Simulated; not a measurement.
Molecular dynamics, with input and output: W16F (part 1 of 4)

System: W16F (defect cell, 17 atoms in the cell).
Method: DFT PBE, scalar-relativistic, plane waves, PAW, no spin polarisation.

It belongs to a series of runs on one base structure; here: dynamics from the last frame of the run before. Figures and captions count atoms from 1; the log counts them from 0 in places.

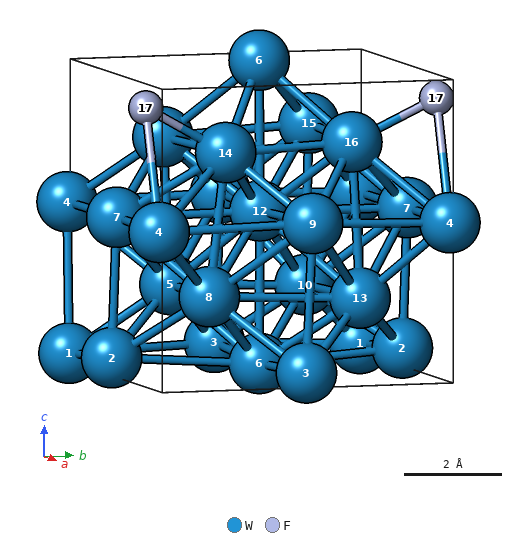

The structure as given in the input (ball-and-stick view of the cell of the calculation, seen slightly off an axis; atoms are numbered from 1 in the order of the input). An atom can appear more than once, as a periodic image.

### The input
```yaml
accuracy: low
crystal:
  lattice:
    - [6.32, 0.0, 0.0]
    - [0.0, 6.32, 0.0]
    - [0.0, 0.0, 6.32]
  atoms:
    - { symbol: W, position: [0.09347289, -0.0339464, 0.03964585] }
    - { symbol: W, position: [0.49833266, -0.01571895, 0.06519026] }
    - { symbol: W, position: [0.01181083, 0.49190658, 0.05054039] }
    - { symbol: W, position: [0.00397716, -0.01230292, 0.52935401] }
    - { symbol: W, position: [0.28289345, 0.25296919, 0.2762512] }
    - { symbol: W, position: [0.52924739, 0.48202778, 0.03336615] }
    - { symbol: W, position: [0.52403475, -0.00638451, 0.53036552] }
    - { symbol: W, position: [0.75768845, 0.23837952, 0.28424989] }
    - { symbol: W, position: [0.03501025, 0.50571796, 0.54508983] }
    - { symbol: W, position: [0.28496907, 0.71722368, 0.2609517] }
    - { symbol: W, position: [0.25644758, 0.23752618, 0.76104808] }
    - { symbol: W, position: [0.52569625, 0.48574436, 0.53590269] }
    - { symbol: W, position: [0.78055137, 0.74973551, 0.26575303] }
    - { symbol: W, position: [0.77685248, 0.28839678, 0.75991021] }
    - { symbol: W, position: [0.28364018, 0.73063265, 0.7931778] }
    - { symbol: W, position: [0.76501356, 0.72610461, 0.77958737] }
    - { symbol: F, position: [0.79596708, 0.0074904, 0.91833812] }
basis:
  ecutwfc: 420.0
kpoints:
  mp_grid: { grid: [2, 2, 2] }
hamiltonian:
  xc: pbe
scf:
  occupations: { method: fermi_dirac, width: 0.15 }
  lower_state_search: "off"
md:
  timestep: 2
  n_steps: 300
  ensemble: nvt_langevin
  temperature: 1680.0
  initial_velocities: maxwell_boltzmann
  seed: 404585
  friction: 0.005
```

Run as:
```bash
dft run input.yaml --threads 2 --pin off --max-ram 5120MiB --backend cpu --events-out ev --progress --plain --runs-dir out
```

### What the program printed
```
Warning: md: disabling space-group detection — thermal motion breaks the input geometry's symmetry, so no spatial operation reduces the k-mesh or symmetrises the density; time reversal is kept, so that k and −k are solved as one point where they differ and the mesh holds both, and exact exchange and, on two spinor components, a DFT+U term hold to it where the run has them: on two components no moment then forms, and a state that bears one, which a typed moment (crystal.atoms[].spin; refused beside efield: under a hybrid functional) reaches, can lie lower, under hf by electronvolts; crystal.symmetry.detect: false (a key that needs symmetry detection or time reversal refuses this as the deck is read) with time_reversal: false beside it drops time reversal too
band count auto-derived: 141 (N_el = 231.0; filled up to band 116; 139 by the electrons, moments and atoms)
Engine: dft, x86_64-unknown-linux-gnu
Pseudopotentials: kind: paw
Pseudopotential: W, paw, valence charge 14, recommended cutoff 420 eV (normal), W.paw
Pseudopotential: F, paw, valence charge 7, recommended cutoff 420 eV (normal), F.paw
Functional definition: PBE
  parameter kappa = 0.804
  parameter beta = 0.06672455060314922
  exchange = pbe_x(kappa = kappa, mu = beta*pi^2/3)
  correlation = pbe_c(beta = beta)
Crystal: 17 atoms, lattice volume = 252.436 Å³
Basis set: ecut = 420 eV, 4945 PW (Γ), exchange–correlation on 90×90×90 points (8 copies of the dense FFT grid, shifted against one another)
Bands: 141, of which v1, the nominal top of the filled ones, is band 116 counted from 1 (115 counted from 0)
Symmetry: 1 space group operations
k-points: 8
Non-local potential: W, projectors of the file, l = 0: 3, l = 1: 2, l = 2: 2, l = 3: 1
Non-local potential: F, projectors of the file, l = 0: 2, l = 1: 2, l = 2: 1
PAW form: soft (Blöchl's): semilocal exchange-correlation on the pseudo side does not see the compensation charge
PAW one-centre angular grid: W, 590 points (default); XC on 64 Gauss nodes
PAW one-centre angular grid: F, 110 points (default); XC on 64 Gauss nodes
Initial density: superposition of atomic densities (neutral atoms: chi_scale 0, normalization atom), corrected by the library's trained network
Initial wavefunctions: pseudopotential atomic-orbital guess
Functional: x = pbe(κ = 0.804, μ = 0.2195149727645171), c = pbe(β = 0.06672455060314922)
SCF iter   1: F=—  HF=-166956.660894 eV  |F-HF|=—  |Δ(HF+E_count)|=         —  Δρ=8.02e-3  dr2=2.97e-1  ethr=1.77e-3  ⟨swp⟩=4.8  Hψ=4176  notcnv=0
preconditioner: auto → Kerker (q_TF=auto, 2.688 Å⁻¹)  [metal: Δε(μ)=0.022 eV  Ē_g=5.784 eV  σ=0.150 eV  W_gap=0.04  n_scr=80 (ndim 8)  ℏωp=23.5 eV  f_vac=0.000  D(μ)=8.94/eV (n_scr^D=80)]
SCF iter   2: F=—  HF=-166956.630131 eV  |F-HF|=—  |Δ(HF+E_count)|=   3.08e-2  Δρ=4.62e-3  dr2=1.05e-1  ethr=1.29e-4  ⟨swp⟩=1.0  Hψ=1304  notcnv=0
SCF iter   3: F=—  HF=-166956.613656 eV  |F-HF|=—  |Δ(HF+E_count)|=   1.65e-2  Δρ=6.61e-4  dr2=1.87e-3  ethr=4.56e-5  ⟨swp⟩=2.0  Hψ=1366  notcnv=0
SCF iter   4: F=—  HF=-166956.613226 eV  |F-HF|=—  |Δ(HF+E_count)|=   4.31e-4  Δρ=3.05e-4  dr2=1.73e-4  ethr=8.11e-7  ⟨swp⟩=2.0  Hψ=1550  notcnv=0
SCF iter   5: F=—  HF=-166956.613179 eV  |F-HF|=—  |Δ(HF+E_count)|=   4.66e-5  Δρ=7.16e-5  dr2=1.82e-5  ethr=7.48e-8  ⟨swp⟩=2.0  Hψ=1541  notcnv=0
SCF iter   6: F=—  HF=-166956.612915 eV  |F-HF|=—  |Δ(HF+E_count)|=   2.64e-4  Δρ=1.64e-5  dr2=7.06e-7  ethr=7.89e-9  ⟨swp⟩=2.0  Hψ=1567  notcnv=0
SCF iter   7: F=—  HF=-166956.612915 eV  |F-HF|=—  |Δ(HF+E_count)|=   1.18e-7  Δρ=3.31e-6  dr2=5.47e-8  ethr=3.06e-10  ⟨swp⟩=2.0  Hψ=1581  notcnv=0
SCF iter   8: F=-166956.612915 eV  HF=-166956.612915 eV  |F-HF|=1.22e-9  |Δ(HF+E_count)|=   8.38e-9  Δρ=6.41e-7  dr2=1.87e-9  ethr=7.36e-12  ⟨swp⟩=5.0  Hψ=3478  notcnv=0
SCF 1 converged in 8 iterations: F = -166956.612915 eV  dr2 = 1.87e-9
  greatest PAW one-centre occupation: 1.000 electrons in one spin orbital (limit 2), on the W atom at site 6 (counted from 0), in its partial waves of l = 0
md step     0: t =     0.00 fs  T =  1581.2 K  F+E_penalty+E_count = -166956.61291482 eV  E_kin = 3.474509 eV  (8 SCF iters)
Initial density: handed on by an earlier stage of this run
Initial wavefunctions: those handed on with the density
iter 1 solved again at ethr=1.44e-5 eV; its pass at ethr=3.10e-3 eV (dr2=3.33e-2 eV) is discarded
SCF iter   1: F=—  HF=-166956.662379 eV  |F-HF|=—  |Δ(HF+E_count)|=         —  Δρ=2.67e-3  dr2=3.38e-2  ethr=1.44e-5  ⟨swp⟩=1.5  Hψ=5330  notcnv=0
preconditioner: auto → Kerker (q_TF=auto, 2.688 Å⁻¹)  [metal: Δε(μ)=0.021 eV  Ē_g=5.784 eV  σ=0.150 eV  W_gap=0.03  n_scr=80 (ndim 8)  ℏωp=23.5 eV  f_vac=0.000  D(μ)=8.93/eV (n_scr^D=80)]
SCF iter   2: F=—  HF=-166956.658795 eV  |F-HF|=—  |Δ(HF+E_count)|=   3.58e-3  Δρ=1.52e-3  dr2=1.22e-2  ethr=1.44e-5  ⟨swp⟩=2.0  Hψ=1136  notcnv=0
SCF iter   3: F=—  HF=-166956.656652 eV  |F-HF|=—  |Δ(HF+E_count)|=   2.14e-3  Δρ=2.14e-4  dr2=1.38e-4  ethr=5.29e-6  ⟨swp⟩=2.0  Hψ=1537  notcnv=0
SCF iter   4: F=—  HF=-166956.656634 eV  |F-HF|=—  |Δ(HF+E_count)|=   1.80e-5  Δρ=4.06e-5  dr2=4.86e-6  ethr=5.99e-8  ⟨swp⟩=2.0  Hψ=1660  notcnv=0
SCF iter   5: F=—  HF=-166956.656380 eV  |F-HF|=—  |Δ(HF+E_count)|=   2.54e-4  Δρ=1.51e-5  dr2=3.75e-7  ethr=2.10e-9  ⟨swp⟩=2.0  Hψ=1833  notcnv=0
SCF iter   6: F=—  HF=-166956.656380 eV  |F-HF|=—  |Δ(HF+E_count)|=   6.48e-8  Δρ=5.69e-6  dr2=5.63e-8  ethr=1.62e-10  ⟨swp⟩=2.0  Hψ=1545  notcnv=0
SCF iter   7: F=-166956.656380 eV  HF=-166956.656380 eV  |F-HF|=1.05e-9  |Δ(HF+E_count)|=   1.13e-8  Δρ=1.10e-6  dr2=2.44e-9  ethr=7.36e-12  ⟨swp⟩=5.0  Hψ=3396  notcnv=0
SCF 2 converged in 7 iterations: F = -166956.656380 eV  dr2 = 2.44e-9
md step     1: t =     2.00 fs  T =  1577.3 K  F+E_penalty+E_count = -166956.65638019 eV  E_kin = 3.465899 eV  (7 SCF iters)
[... from here on the SCF iterations and repeated set-up lines of each step are left out, up to the last step ...]
SCF 3 converged in 7 iterations: F = -166956.703566 eV  dr2 = 2.70e-9
md step     2: t =     4.00 fs  T =  1688.5 K  F+E_penalty+E_count = -166956.70356631 eV  E_kin = 3.710450 eV  (7 SCF iters)
md step     3: t =     6.00 fs  T =  1676.9 K  F+E_penalty+E_count = -166956.74723033 eV  E_kin = 3.684961 eV  (7 SCF iters)
md step     4: t =     8.00 fs  T =  1610.2 K  F+E_penalty+E_count = -166956.77873660 eV  E_kin = 3.538202 eV  (7 SCF iters)
md step     5: t =    10.00 fs  T =  1586.5 K  F+E_penalty+E_count = -166956.79529401 eV  E_kin = 3.486114 eV  (5 SCF iters)
md step     6: t =    12.00 fs  T =  1598.7 K  F+E_penalty+E_count = -166956.79302107 eV  E_kin = 3.512943 eV  (5 SCF iters)
md step     7: t =    14.00 fs  T =  1684.7 K  F+E_penalty+E_count = -166956.77418237 eV  E_kin = 3.701960 eV  (6 SCF iters)
md step     8: t =    16.00 fs  T =  1604.1 K  F+E_penalty+E_count = -166956.75020713 eV  E_kin = 3.524781 eV  (5 SCF iters)
md step     9: t =    18.00 fs  T =  1553.4 K  F+E_penalty+E_count = -166956.71826618 eV  E_kin = 3.413471 eV  (5 SCF iters)
md step    10: t =    20.00 fs  T =  1471.8 K  F+E_penalty+E_count = -166956.68128440 eV  E_kin = 3.234210 eV  (7 SCF iters)
md step    11: t =    22.00 fs  T =  1395.6 K  F+E_penalty+E_count = -166956.64853421 eV  E_kin = 3.066774 eV  (5 SCF iters)
md step    12: t =    24.00 fs  T =  1496.6 K  F+E_penalty+E_count = -166956.61647391 eV  E_kin = 3.288759 eV  (5 SCF iters)
md step    13: t =    26.00 fs  T =  1461.2 K  F+E_penalty+E_count = -166956.58768200 eV  E_kin = 3.210948 eV  (5 SCF iters)
md step    14: t =    28.00 fs  T =  1427.7 K  F+E_penalty+E_count = -166956.57483564 eV  E_kin = 3.137161 eV  (5 SCF iters)
md step    15: t =    30.00 fs  T =  1426.9 K  F+E_penalty+E_count = -166956.56913592 eV  E_kin = 3.135499 eV  (5 SCF iters)
md step    16: t =    32.00 fs  T =  1429.7 K  F+E_penalty+E_count = -166956.56785575 eV  E_kin = 3.141752 eV  (5 SCF iters)
md step    17: t =    34.00 fs  T =  1527.2 K  F+E_penalty+E_count = -166956.57106033 eV  E_kin = 3.355795 eV  (5 SCF iters)
md step    18: t =    36.00 fs  T =  1524.4 K  F+E_penalty+E_count = -166956.56604263 eV  E_kin = 3.349640 eV  (5 SCF iters)
md step    19: t =    38.00 fs  T =  1510.7 K  F+E_penalty+E_count = -166956.54561709 eV  E_kin = 3.319732 eV  (5 SCF iters)
md step    20: t =    40.00 fs  T =  1456.2 K  F+E_penalty+E_count = -166956.51266945 eV  E_kin = 3.199856 eV  (7 SCF iters)
md step    21: t =    42.00 fs  T =  1581.4 K  F+E_penalty+E_count = -166956.46842176 eV  E_kin = 3.474922 eV  (5 SCF iters)
md step    22: t =    44.00 fs  T =  1608.7 K  F+E_penalty+E_count = -166956.41511767 eV  E_kin = 3.534971 eV  (5 SCF iters)
md step    23: t =    46.00 fs  T =  1670.2 K  F+E_penalty+E_count = -166956.34881925 eV  E_kin = 3.670031 eV  (5 SCF iters)
md step    24: t =    48.00 fs  T =  1659.3 K  F+E_penalty+E_count = -166956.26791596 eV  E_kin = 3.646207 eV  (5 SCF iters)
md step    25: t =    50.00 fs  T =  1599.1 K  F+E_penalty+E_count = -166956.18397053 eV  E_kin = 3.513795 eV  (5 SCF iters)
md step    26: t =    52.00 fs  T =  1625.3 K  F+E_penalty+E_count = -166956.10823239 eV  E_kin = 3.571460 eV  (6 SCF iters)
md step    27: t =    54.00 fs  T =  1577.5 K  F+E_penalty+E_count = -166956.06028376 eV  E_kin = 3.466375 eV  (5 SCF iters)
md step    28: t =    56.00 fs  T =  1668.2 K  F+E_penalty+E_count = -166956.05577902 eV  E_kin = 3.665675 eV  (5 SCF iters)
md step    29: t =    58.00 fs  T =  1677.3 K  F+E_penalty+E_count = -166956.08758966 eV  E_kin = 3.685628 eV  (5 SCF iters)
md step    30: t =    60.00 fs  T =  1778.8 K  F+E_penalty+E_count = -166956.13612441 eV  E_kin = 3.908798 eV  (7 SCF iters)
md step    31: t =    62.00 fs  T =  1778.1 K  F+E_penalty+E_count = -166956.16542214 eV  E_kin = 3.907163 eV  (5 SCF iters)
md step    32: t =    64.00 fs  T =  1752.5 K  F+E_penalty+E_count = -166956.15023216 eV  E_kin = 3.850987 eV  (5 SCF iters)
md step    33: t =    66.00 fs  T =  1815.5 K  F+E_penalty+E_count = -166956.09509311 eV  E_kin = 3.989373 eV  (5 SCF iters)
md step    34: t =    68.00 fs  T =  1715.8 K  F+E_penalty+E_count = -166956.00590138 eV  E_kin = 3.770269 eV  (5 SCF iters)
md step    35: t =    70.00 fs  T =  1671.7 K  F+E_penalty+E_count = -166955.90618632 eV  E_kin = 3.673494 eV  (5 SCF iters)
md step    36: t =    72.00 fs  T =  1592.6 K  F+E_penalty+E_count = -166955.83619222 eV  E_kin = 3.499668 eV  (5 SCF iters)
md step    37: t =    74.00 fs  T =  1525.7 K  F+E_penalty+E_count = -166955.83237409 eV  E_kin = 3.352494 eV  (5 SCF iters)
md step    38: t =    76.00 fs  T =  1581.5 K  F+E_penalty+E_count = -166955.89289785 eV  E_kin = 3.475120 eV  (5 SCF iters)
md step    39: t =    78.00 fs  T =  1688.1 K  F+E_penalty+E_count = -166955.98586768 eV  E_kin = 3.709391 eV  (5 SCF iters)
md step    40: t =    80.00 fs  T =  1792.5 K  F+E_penalty+E_count = -166956.07272029 eV  E_kin = 3.938937 eV  (7 SCF iters)
md step    41: t =    82.00 fs  T =  1778.9 K  F+E_penalty+E_count = -166956.12756390 eV  E_kin = 3.908901 eV  (5 SCF iters)
md step    42: t =    84.00 fs  T =  1809.8 K  F+E_penalty+E_count = -166956.14496579 eV  E_kin = 3.976817 eV  (5 SCF iters)
md step    43: t =    86.00 fs  T =  1726.8 K  F+E_penalty+E_count = -166956.12579547 eV  E_kin = 3.794447 eV  (5 SCF iters)
md step    44: t =    88.00 fs  T =  1726.2 K  F+E_penalty+E_count = -166956.07497294 eV  E_kin = 3.793154 eV  (5 SCF iters)
md step    45: t =    90.00 fs  T =  1711.3 K  F+E_penalty+E_count = -166955.99733407 eV  E_kin = 3.760552 eV  (5 SCF iters)
md step    46: t =    92.00 fs  T =  1582.0 K  F+E_penalty+E_count = -166955.90520217 eV  E_kin = 3.476267 eV  (5 SCF iters)
md step    47: t =    94.00 fs  T =  1498.9 K  F+E_penalty+E_count = -166955.81313818 eV  E_kin = 3.293765 eV  (5 SCF iters)
md step    48: t =    96.00 fs  T =  1405.3 K  F+E_penalty+E_count = -166955.74399360 eV  E_kin = 3.087959 eV  (5 SCF iters)
md step    49: t =    98.00 fs  T =  1392.1 K  F+E_penalty+E_count = -166955.70671594 eV  E_kin = 3.059080 eV  (6 SCF iters)
md step    50: t =   100.00 fs  T =  1357.5 K  F+E_penalty+E_count = -166955.68121691 eV  E_kin = 2.982935 eV  (7 SCF iters)
md step    51: t =   102.00 fs  T =  1377.7 K  F+E_penalty+E_count = -166955.66370437 eV  E_kin = 3.027429 eV  (6 SCF iters)
md step    52: t =   104.00 fs  T =  1339.7 K  F+E_penalty+E_count = -166955.65231783 eV  E_kin = 2.943792 eV  (5 SCF iters)
md step    53: t =   106.00 fs  T =  1281.6 K  F+E_penalty+E_count = -166955.64473844 eV  E_kin = 2.816255 eV  (5 SCF iters)
md step    54: t =   108.00 fs  T =  1193.3 K  F+E_penalty+E_count = -166955.64660779 eV  E_kin = 2.622124 eV  (5 SCF iters)
md step    55: t =   110.00 fs  T =  1323.1 K  F+E_penalty+E_count = -166955.65028057 eV  E_kin = 2.907419 eV  (5 SCF iters)
md step    56: t =   112.00 fs  T =  1337.1 K  F+E_penalty+E_count = -166955.65764502 eV  E_kin = 2.938168 eV  (5 SCF iters)
md step    57: t =   114.00 fs  T =  1422.3 K  F+E_penalty+E_count = -166955.67993644 eV  E_kin = 3.125450 eV  (5 SCF iters)
md step    58: t =   116.00 fs  T =  1498.2 K  F+E_penalty+E_count = -166955.70019498 eV  E_kin = 3.292124 eV  (5 SCF iters)
md step    59: t =   118.00 fs  T =  1511.9 K  F+E_penalty+E_count = -166955.72521365 eV  E_kin = 3.322369 eV  (5 SCF iters)
md step    60: t =   120.00 fs  T =  1555.5 K  F+E_penalty+E_count = -166955.76025156 eV  E_kin = 3.418153 eV  (7 SCF iters)
md step    61: t =   122.00 fs  T =  1512.3 K  F+E_penalty+E_count = -166955.80021549 eV  E_kin = 3.323233 eV  (5 SCF iters)
md step    62: t =   124.00 fs  T =  1432.7 K  F+E_penalty+E_count = -166955.85191141 eV  E_kin = 3.148334 eV  (5 SCF iters)
md step    63: t =   126.00 fs  T =  1455.0 K  F+E_penalty+E_count = -166955.92345270 eV  E_kin = 3.197177 eV  (5 SCF iters)
md step    64: t =   128.00 fs  T =  1397.3 K  F+E_penalty+E_count = -166956.03058851 eV  E_kin = 3.070550 eV  (6 SCF iters)
md step    65: t =   130.00 fs  T =  1438.4 K  F+E_penalty+E_count = -166956.17636214 eV  E_kin = 3.160807 eV  (5 SCF iters)
md step    66: t =   132.00 fs  T =  1497.6 K  F+E_penalty+E_count = -166956.34767615 eV  E_kin = 3.290956 eV  (5 SCF iters)
md step    67: t =   134.00 fs  T =  1614.0 K  F+E_penalty+E_count = -166956.53228095 eV  E_kin = 3.546624 eV  (5 SCF iters)
md step    68: t =   136.00 fs  T =  1699.0 K  F+E_penalty+E_count = -166956.70690243 eV  E_kin = 3.733343 eV  (5 SCF iters)
md step    69: t =   138.00 fs  T =  1878.5 K  F+E_penalty+E_count = -166956.85221826 eV  E_kin = 4.127789 eV  (5 SCF iters)
md step    70: t =   140.00 fs  T =  2014.1 K  F+E_penalty+E_count = -166956.95352610 eV  E_kin = 4.425927 eV  (7 SCF iters)
```

The PBE dynamics run behind this (17 atoms in its input) took 20 min (wall time) on 2 threads of Intel Xeon Platinum 8375C (Ice Lake), with a peak memory of 1 GiB. The host was shared with other jobs. The program was a development build.
